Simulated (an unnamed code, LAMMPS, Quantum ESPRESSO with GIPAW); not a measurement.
# What 19F NMR sees in a model fluoroberyllate glass

The model is a fluoroberyllate glass of 39 atoms, Be13F26, relaxed by DFT.

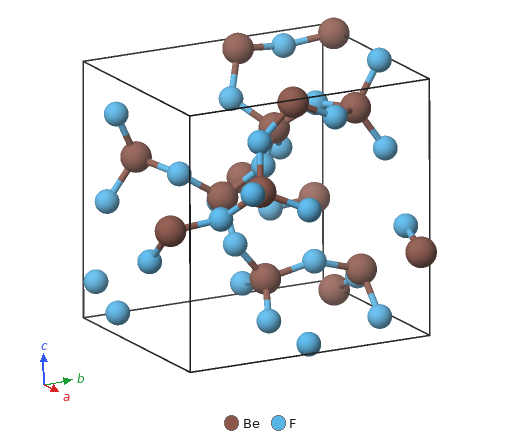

The relaxed model (beryllium brown, fluorine blue). Bonds to atoms that aren't drawn are left out. Some periodic images of atoms are drawn too.

```
atom      surroundings  mean bond (Å)  bridge angle (°)
 F14  bridging Be-F-Be          1.557               118
 F15  bridging Be-F-Be          1.550               158
 F16  bridging Be-F-Be          1.575               142
 F17  bridging Be-F-Be          1.575               156
 F18  bridging Be-F-Be          1.566               131
 F19  bridging Be-F-Be          1.575               152
 F20  bridging Be-F-Be          1.560               158
 F21  bridging Be-F-Be          1.564               164
 F22  bridging Be-F-Be          1.577               141
 F23  bridging Be-F-Be          1.572               130
 F24  bridging Be-F-Be          1.590               137
 F25  bridging Be-F-Be          1.586               127
 F26  bridging Be-F-Be          1.580               175
 F27  bridging Be-F-Be          1.587               170
 F28  bridging Be-F-Be          1.572               135
 F29  bridging Be-F-Be          1.593               128
 F30  bridging Be-F-Be          1.557               124
 F31  bridging Be-F-Be          1.582               139
 F32  bridging Be-F-Be          1.577               152
 F33  bridging Be-F-Be          1.574               138
 F34  bridging Be-F-Be          1.557               156
 F35  bridging Be-F-Be          1.570               121
 F36  bridging Be-F-Be          1.580               148
 F37  bridging Be-F-Be          1.576               136
 F38  bridging Be-F-Be          1.571               117
 F39  bridging Be-F-Be          1.564               138
```

Estimate the calculated NMR parameters of the sites listed (PBE; shieldings by GIPAW, field gradients by a separate PAW run).

σ_iso holds no macroscopic shape term. These nuclei have spin ½ and no quadrupolar coupling.

| atom | σ_iso (ppm) |
| --- | --- |
| F14 | 348.5 |
| F15 | 349.6 |
| F16 | 351.6 |
| F17 | 360.0 |
| F18 | 354.8 |
| F19 | 344.3 |
| F20 | 345.1 |
| F21 | 350.3 |
| F22 | 357.9 |
| F23 | 351.9 |
| F24 | 362.8 |
| F25 | 359.1 |
| F26 | 364.0 |
| F27 | 364.6 |
| F28 | 340.3 |
| F29 | 356.1 |
| F30 | 351.3 |
| F31 | 353.7 |
| F32 | 351.7 |
| F33 | 356.6 |
| F34 | 351.1 |
| F35 | 339.5 |
| F36 | 354.4 |
| F37 | 356.4 |
| F38 | 337.6 |
| F39 | 353.8 |

The shares of structural units belong to this one small cell, cooled at 100 K/ps, and are not those of a real glass. The whole network was quenched as a silicate, then turned into its fluoroberyllate analogue by swapping every element, and only relaxed afterwards. The response used a single k-point, (¼, ¼, ¼). In tests on three oxide cells of about 25 atoms that left errors of 1 to 3.5 ppm on Si and Al, under 1 ppm on B, Li and H and 5 to 12 ppm on O (r.m.s., against a shifted 2×2×2 mesh); other nuclei were not tested. Spans missed by up to 10 ppm on Si and Al and by tens of ppm on O, so none are given for anions.

Wall times in the study that this comes from, which may hold more runs than are used here (PBE, BeF2, 39 atoms), on shared hosts:

| program | run | k-mesh | cutoff | hardware | wall time |
| --- | --- | --- | --- | --- | --- |
| unnamed code | SCF and fields at the nuclei | 2×2×2 | 420 eV | 4 threads of Arm Neoverse V1 | 19 s |

Each time is that of one step. Some steps read the files of earlier runs, which need not all be listed here.

[Logs are printed without paths, hosts, clocks, repeated set-up lines and the standing remarks that a program may print on its own settings, such as how far it seeks lower states.]

[Hosts, paths, dates, database ids (printed as entryN), source tags and the programs' standing remarks are cut or masked in the printed files.]

[Where a shifted k mesh is named, it is that of the shielding runs; field gradients and relaxations by the unnamed code can have run on the unshifted mesh.]

[This study's Quantum ESPRESSO runs used a patched development version (8.0dev).]
